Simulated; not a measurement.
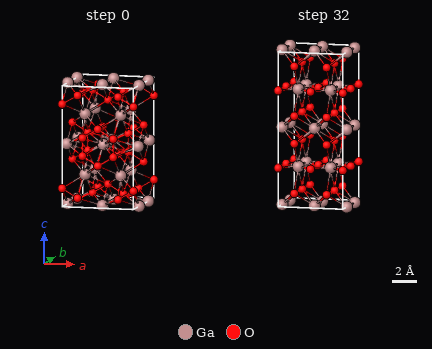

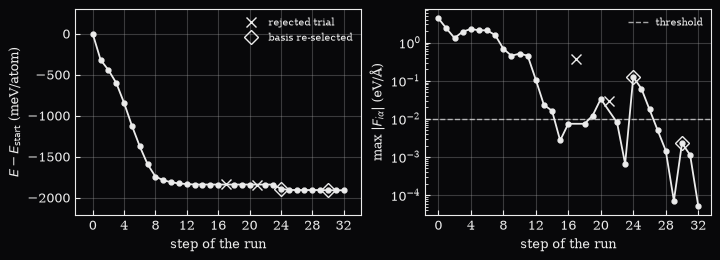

First and last geometry of a relaxation of a crystal of Ga2O3 (built on the K2P3-69 type type), with the history of the run. Style: ball-and-stick. Shown: the conventional cell (4 times the calculation's cell), slightly off an axis. Lengths and directions refer to the drawn axes.

Computed with DFT, PBEsol, plane waves, PAW.

Input file:
```yaml
crystal:
  lattice:
    - [0.0, 3.35375011, 5.11268735]
    - [3.08321462, 0.0, 5.11268735]
    - [3.08321462, 3.35375011, 0.0]
  atoms:
    - { symbol: Ga, position: [0.75, 0.75, 0.75] }
    - { symbol: Ga, position: [0.25, 0.25, 0.25] }
    - { symbol: Ga, position: [0.27281933, 0.72718067, 0.27281933] }
    - { symbol: Ga, position: [0.72718067, 0.27281933, 0.72718067] }
    - { symbol: O, position: [0.14074456, 0.70845004, 0.85925544] }
    - { symbol: O, position: [0.29154996, 0.85925544, 0.70845004] }
    - { symbol: O, position: [0.85925544, 0.29154996, 0.14074456] }
    - { symbol: O, position: [0.70845004, 0.14074456, 0.29154996] }
    - { symbol: O, position: [0.84849642, 0.84849642, 0.15150358] }
    - { symbol: O, position: [0.15150358, 0.15150358, 0.84849642] }
kpoints:
  mp_grid: { grid: [6, 6, 6] }
hamiltonian:
  xc: pbesol
scf:
  occupations: { method: fermi_dirac, width: 0.03 }
relax:
  f_tol: 0.01
  cell: {}
  max_steps: 120
output:
  write_density: true
  write_potential: true
  elf: true
  volumetric_format: npy
```

Launched with:
```bash
dft run input.yaml --threads 4 --pin off --max-ram 4608MiB --backend cpu --events-out ev --progress --plain --runs-dir out
```

### Read the history and describe the run.

The run was cut off at its time limit before the relaxation converged, so the last structure is only a point on the way. After 28 accepted moves (32 points after the start) the energy has fallen by 1909 meV per atom. Largest force component: 4.4 eV/Å at the start, under 0.0001 eV/Å at the end. Pressure: 46.03 GPa at the start and 0.00 GPa at the end. The line search rejected the trial steps at points 17, 21 of the run, counted from 0. At 2 points the geometry stayed and the basis and grid were re-selected for the new cell (energy shift of 50.0 meV per atom at most each time). The largest moves relative to the cell, 1.29 Å, are those of O9 and O10. O9 goes along −c. Largest moves by element: O 1.29 Å, Ga 0.12 Å. The drawn cell changes as follows: a 6.166 → 5.591 Å (−9.3 %), b 6.707 → 5.233 Å (−22.0 %), c 10.225 → 13.092 Å (+28.0 %); the volume changes by −9.4 %. Near-neighbour distances that change, for instance: Ga3–O10 2.398 → 3.525 Å, Ga3–Ga4 3.660 → 2.617 Å, O5–O9 1.543 → 2.528 Å, O5–O6 1.542 → 2.332 Å. The space group (tolerance 0.01 Å) goes from Fmmm (No. 69) to Pmmm (No. 47).

Cost: the PBEsol relaxation behind this (10 atoms in its input) was stopped at its time limit after 5.7 min of wall time on 4 threads of Arm Neoverse N1, with a peak memory of 0.6 GiB. The host was shared, and the program was a development build.
